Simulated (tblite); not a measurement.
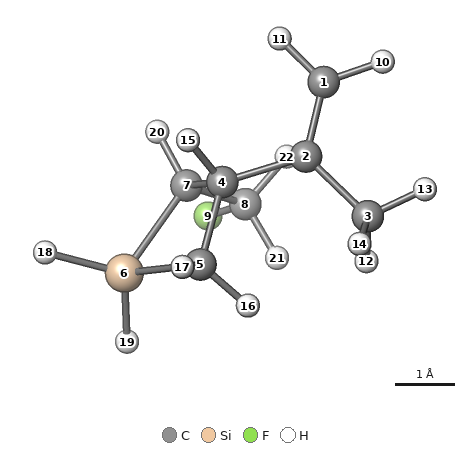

**Figure 1.** The input geometry (ball-and-stick view, seen at a tilt; atoms are numbered from 1 in the order of the input).

# C7H13FSi: frequency calculation

- system: C7H13FSi, SMILES C=C(C)[C@@H]1C[SiH2][C@@H]1CF
- method: GFN2-xTB harmonic vibrations, gas phase (tblite 0.8.0)

It belongs to a series of runs on one base structure; here: H on C replaced by CH2F.

## Output
```
mode    cm-1     km/mol
  1      40.4      0.12
  2      65.1      0.65
  3      84.7      4.07
  4     134.7      0.94
  5     194.8      1.68
  6     201.4      2.62
  7     246.6      1.57
  8     299.1      3.57
  9     364.1      8.88
 10     409.0      1.62
 11     438.5     23.63
 12     457.1      7.33
 13     493.9      5.54
 14     506.7     17.53
 15     594.7     29.11
 16     609.0     80.95
 17     685.8    143.04
 18     722.7      4.47
 19     734.6     16.73
 20     765.7    273.13
 21     796.9     41.23
 22     827.7     17.38
 23     893.1     26.07
 24     945.6      0.32
 25     963.1      9.17
 26     987.6     10.09
 27    1015.2     46.78
 28    1033.9     43.34
 29    1035.9      1.52
 30    1057.4      9.50
 31    1085.6      7.62
 32    1124.7     18.26
 33    1162.4      7.31
 34    1182.2     16.55
 35    1213.7      5.98
 36    1255.2      1.65
 37    1289.4      2.47
 38    1291.6     14.67
 39    1312.7      2.60
 40    1335.1     12.28
 41    1395.8      6.03
 42    1425.4      2.53
 43    1463.3      0.40
 44    1470.5      4.01
 45    1489.8      3.30
 46    1492.5      3.77
 47    1709.8     15.69
 48    2280.6    366.53
 49    2300.9    292.65
 50    2925.7     38.48
 51    2938.0     24.69
 52    2946.0     24.46
 53    2971.4     59.31
 54    3003.6     19.97
 55    3009.0     54.08
 56    3015.2     25.66
 57    3023.7     25.66
 58    3045.3     30.62
 59    3101.0     25.60
 60    3123.2     56.77
```

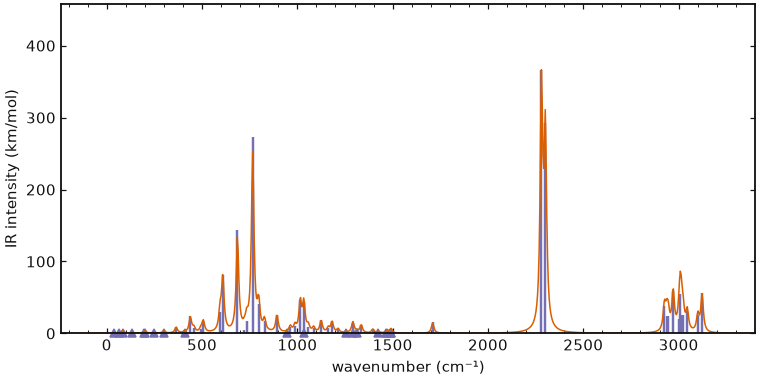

**Figure 2.** Harmonic infrared spectrum, unscaled: sticks (degenerate modes added up, dark ones marked on the axis) with a Lorentzian envelope of 16 cm⁻¹ full width, scaled to the tallest stick. 60 modes from 40 to 3123 cm⁻¹, none imaginary. The strongest line is at 2281 cm⁻¹ (367 km/mol).

The run was set up as follows.

## The input
```
{"job": {"kind": "ir", "xc": "GFN2-xTB", "basis": "xTB"}, "charge": 0, "multiplicity": 1}
C     -2.146539    -0.742268     0.920940
C     -1.399322    -0.087801     0.043094
C     -1.759661    -0.055447    -1.411105
C     -0.160983     0.635466     0.504843
C      0.528209     1.637028    -0.446848
Si     2.250485     1.100525     0.192580
C      1.063407    -0.273427     0.821756
C      1.105139    -1.538308    -0.011819
F      2.294804    -2.201800     0.199696
H     -3.027533    -1.287962     0.628134
H     -1.905219    -0.759808     1.970681
H     -0.954141    -0.454020    -2.025995
H     -2.653791    -0.646424    -1.591866
H     -1.953658     0.968592    -1.728579
H     -0.412075     1.161706     1.430235
H      0.376318     1.382819    -1.492988
H      0.199424     2.664988    -0.312567
H      2.809139     1.926264     1.261354
H      3.252790     0.716797    -0.795894
H      1.112893    -0.565255     1.871696
H      1.064896    -1.323922    -1.084151
H      0.305005    -2.238358     0.254385
```

The first line tells a small driver script what to run in tblite; the rest is the geometry in Å.

Launch command:
```bash
OMP_NUM_THREADS=1 python <driver script> task.json out
```

## Key numbers

```csv
quantity,value
outcome,converged
total energy,−762.7041 eV
zero-point energy,111.4900 kcal/mol
hardware,"1 CPU thread, shared host"
wall time,3.4 s
peak memory,0.18 GiB
```

Hardware: one thread of Intel Xeon at 2.5 GHz. The machine was shared with other jobs.
